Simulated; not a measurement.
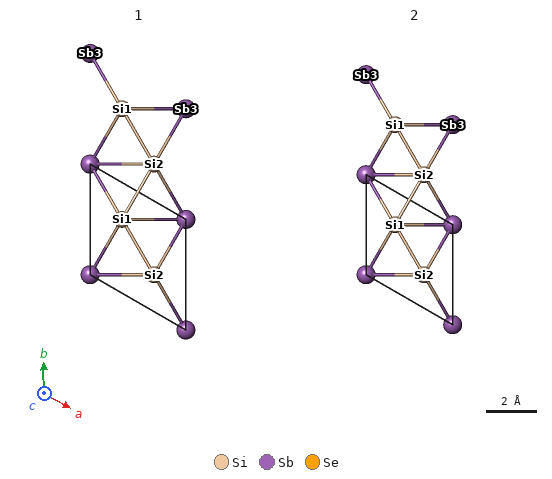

Two geometries of crystalline Si₂Sb₂Se (a generated structure, set up in P6/mmm) (coarse preliminary run), drawn at one scale. One is the start of a relaxation, the other its converged end. The picture is a ball-and-stick view of the cell of the calculation, repeated 1 × 2 × 1 with one cell outlined, seen along the c axis.

Theory: DFT PBE, scalar-relativistic, plane waves, PAW. (plane-wave cutoff 420 eV; k-point mesh 6 × 6 × 2; occupations gaussian; smearing width 0.1 eV; no spin polarisation; cell and atoms relaxed; force threshold 0.04 eV/Å; at most 70 steps)

Question: Which geometry has the lower energy?

Answer: Structure 1 is the relaxed one. After 9 accepted moves (12 points after the start) the energy has fallen by 720 meV per atom. Largest force component: 5.3 eV/Å at the start, 0.019 eV/Å at the end. The pressure goes from 15.02 to 0.04 GPa. The line search rejected the trial steps at points 7, 10 of the run, counted from 0. At 1 point the geometry stayed and the basis and grid were re-selected for the new cell (energy shift of 1.3 meV per atom at most each time). The largest moves relative to the cell, 0.41 Å, are those of Sb atoms. Si and Se stay in place. Cell: a = b 4.027 → 4.454 Å (+10.6 %), c 9.530 → 8.413 Å (−11.7 %). Volume +8.0 %. Among the contacts that change: Sb–Se 3.403 → 2.592 Å, Sb–Sb 2.724 → 3.229 Å, Sb–Si 2.695 → 3.036 Å, Si–Si 2.325 → 2.572 Å. Bond angles that change, for instance: Si–Sb–Si 119.3° → 115.8°, Si–Sb–Si 96.7° → 94.4°. The space group stays P6/mmm (No. 191).

The PBE cell relaxation behind this (5 atoms in its input) took 59 s of wall time on one thread of Arm Neoverse V1, with a peak memory of 0.42 GiB. Launch command: `dft run input.yaml --threads 1 --pin off --max-ram 2560MiB --backend cpu --events-out ev --progress --plain --runs-dir out`. The host was shared, so the time is rough. The program was a development build.
